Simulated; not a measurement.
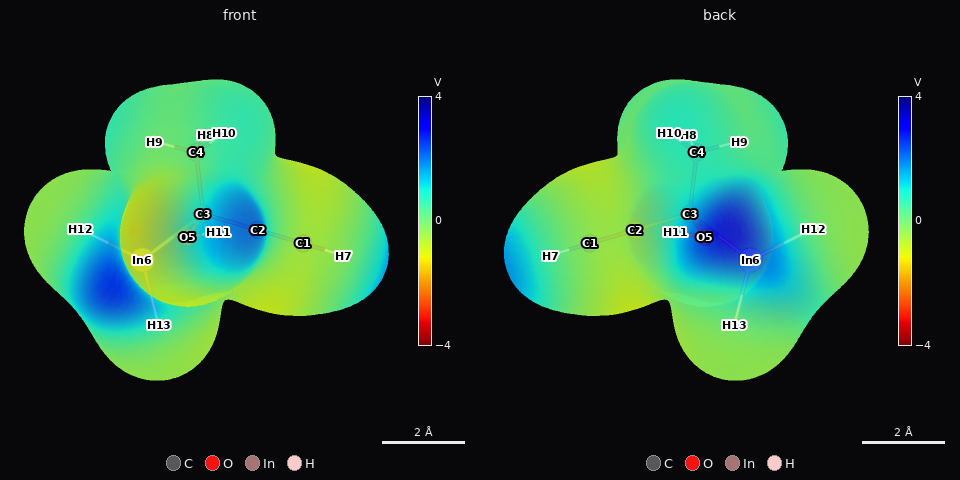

The picture shows: C4H7InO (SMILES C#C[C](C)(O)[InH2]). The molecular electrostatic potential painted on the density surface at 0.002 e/bohr³, seen from the front and from behind; red is negative and blue positive.

Geometry: PBE0-D4/def2-TZVP; core potentials replace the inner electrons of In.

The calculation used RKS PBE0-D4/def2-TZVPP.

```yaml
atoms:
  - { symbol: C, position_ang: [-2.1480, 0.3577, 1.2931] }
  - { symbol: C, position_ang: [-1.0793, 0.1688, 0.7698] }
  - { symbol: C, position_ang: [0.1992, -0.0548, 0.1446] }
  - { symbol: C, position_ang: [0.3430, -1.4734, -0.3730] }
  - { symbol: O, position_ang: [1.2853, 0.2879, 1.0232] }
  - { symbol: In, position_ang: [0.6150, 1.5386, -1.3290] }
  - { symbol: H, position_ang: [-3.0927, 0.5359, 1.7493] }
  - { symbol: H, position_ang: [-0.4500, -1.7096, -1.0863] }
  - { symbol: H, position_ang: [1.3067, -1.6042, -0.8684] }
  - { symbol: H, position_ang: [0.2764, -2.1942, 0.4512] }
  - { symbol: H, position_ang: [1.1094, -0.0810, 1.8973] }
  - { symbol: H, position_ang: [1.6461, 1.1185, -2.6495] }
  - { symbol: H, position_ang: [-0.0111, 3.1097, -1.0222] }
```

> Which sites attract a positive test charge, and which a negative one?

A positive charge is drawn to the negative regions and a negative charge to the positive ones. The most negative region (about −1.1 V) lies over O5, the most positive (about +3.0 V) over In6. O5 is a likely acceptor of a hydrogen bond.

Run time: the PBE0-D4/def2-TZVPP single point behind this (13 atoms in its input) took 14 s on 4 threads of AMD EPYC 7571. Command: `dft run in.yaml --threads 4 --pin off --events-out ev --progress --plain --max-ram 10444MiB`. The host was shared, so the time is rough. The program was a development build.
